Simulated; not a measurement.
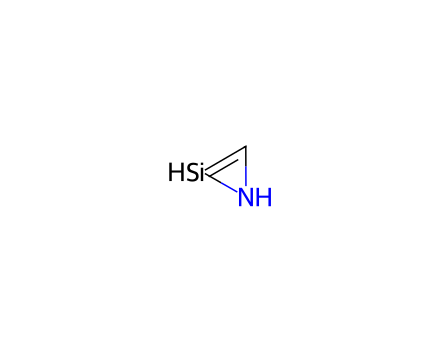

The picture comes from a calculation with the program.

A structural formula.

Question: Write the SMILES.

Answer: C1=[SiH]N1

Question: Give the formula, hydrogens included.

Answer: CH3NSi.

Question: An optimisation with PBE0-D4/def2-TZVP gave a structure of which point group?

Answer: C1.

The PBE0-D4/def2-TZVP relaxation behind this (6 atoms in its input) took 33 s (wall time) on 2 threads of Arm Neoverse V2. The host was shared, so the time is rough. The program was a development build.
